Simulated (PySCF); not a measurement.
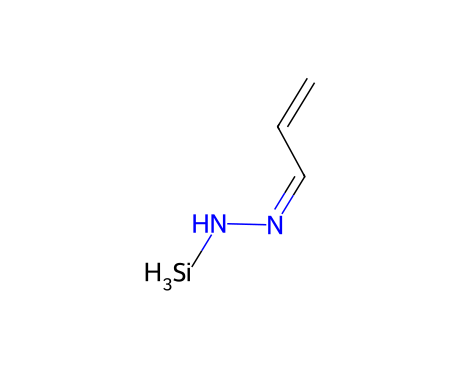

2D structure.

Give its SMILES.

C=C/C=N\N[SiH3]

Give the formula, hydrogens included.

C3H8N2Si.

An optimisation with GFN2-xTB gave a structure of which point group?

Cs. Other conformers may differ.

More results for the same structure follow; atom numbers are the same in all pictures, views and colours differ. Computed geometry: GFN2-xTB optimisation. No frequency run is at hand to confirm it as a minimum.

## Core levels

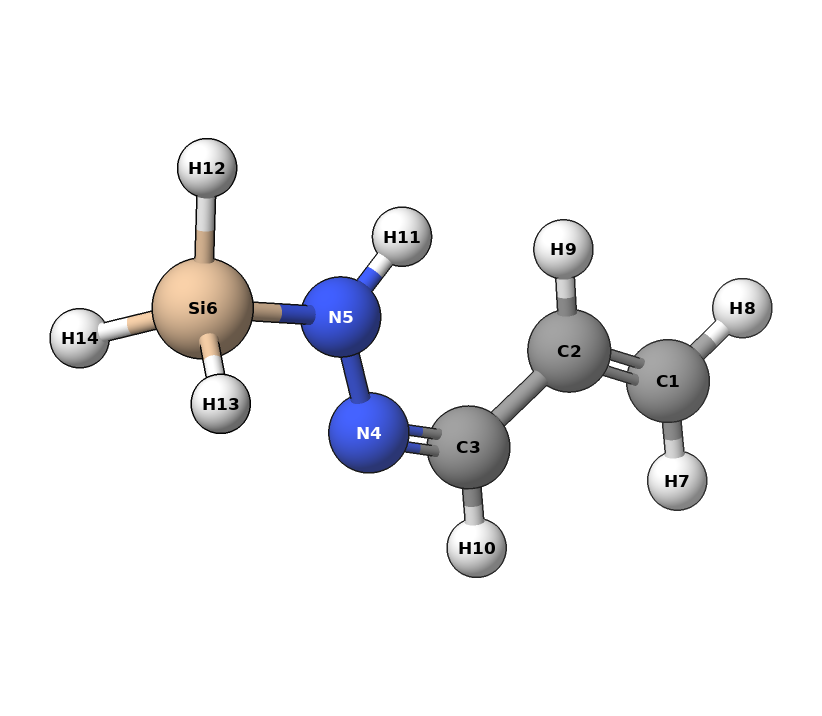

No frequency run is at hand to confirm it as a minimum. Level of theory: delta-SCF UKS SCAN, pcX-2 on the ionised atom, pcseg-1 elsewhere, spin-free X2C (PySCF 2.14.0).

Give the core-electron binding energies (to vacuum; p and d levels without spin–orbit splitting) of C1 1s, C2 1s, C3 1s, N4 1s, N5 1s, Si6 1s, Si6 2p.

| atom | level | binding energy (eV) |
| --- | --- | --- |
| C1 | 1s | 289.8 |
| C2 | 1s | 290.7 |
| C3 | 1s | 290.8 |
| N4 | 1s | 405.2 |
| N5 | 1s | 405.3 |
| Si6 | 1s | 1846.9 |
| Si6 | 2p | 107.3 |

## Excitation

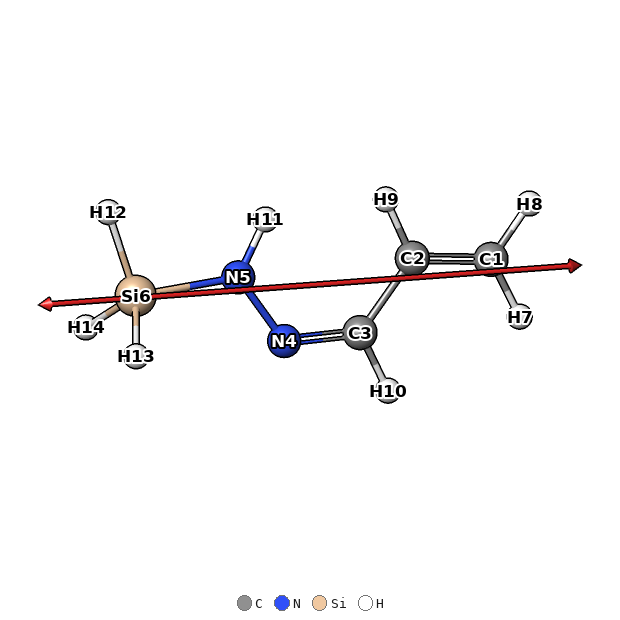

The double arrow shows the direction of the transition dipole to excited singlet state 1 (its length means nothing). No frequency run is at hand to confirm it as a minimum. Method: TDDFT ωB97X-D/def2-SVPD, vertical, gas phase, core orbitals frozen in the response (PySCF 2.14.0).

How is the transition polarised?

Nearly parallel to the C3–N4 bond.

Where does the transition lie, and how strong is it?

4.89 eV (254 nm), oscillator strength 0.59, mainly HOMO → LUMO (weight 0.97); transition dipole 5.62 D.

## Polarisability

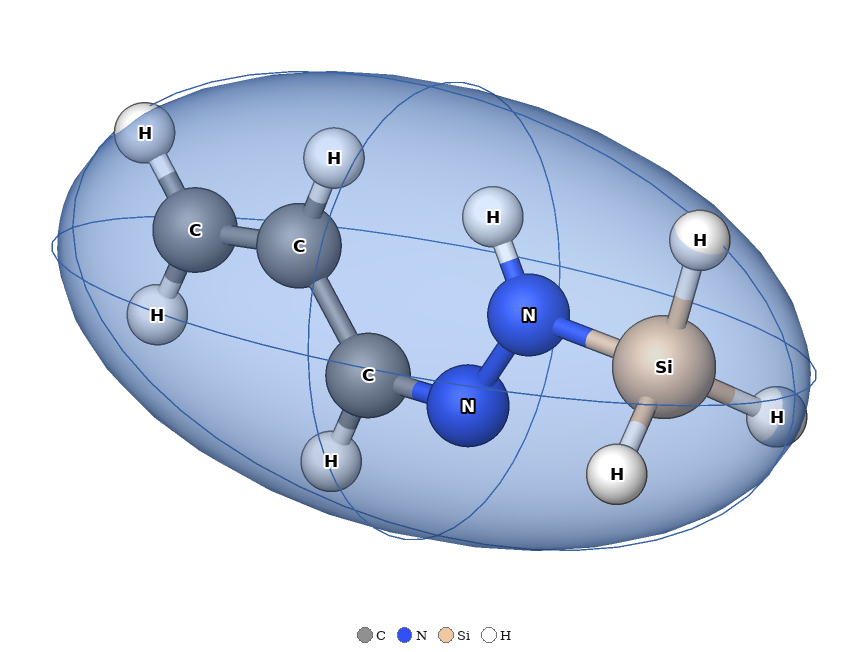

The ellipsoid shows the static dipole polarisability: its half-axes are proportional to the principal values. No frequency run is at hand to confirm it as a minimum. Method: ωB97X-D/def2-SVPD (PySCF 2.14.0).

How large and how anisotropic is the polarisability?

Principal values 58.4, 70.4, 142.1 bohr³; mean 90.3 bohr³ (13.38 Å³); anisotropy 78.4 bohr³, so the longest axis is 2.43 times the shortest.

The geometry is semi-empirical. Around Si such bond lengths and angles can be off by a tenth of an ångström or more and by several degrees, and values that hang on the shape move with them.

Of two timed runs behind this (inputs of 14 atoms), the shorter needed 82 s of wall time and the longer 4.9 min, on one thread (processor not recorded). For example: TDDFT wB97X-D/def2-SVPD, 82 s.
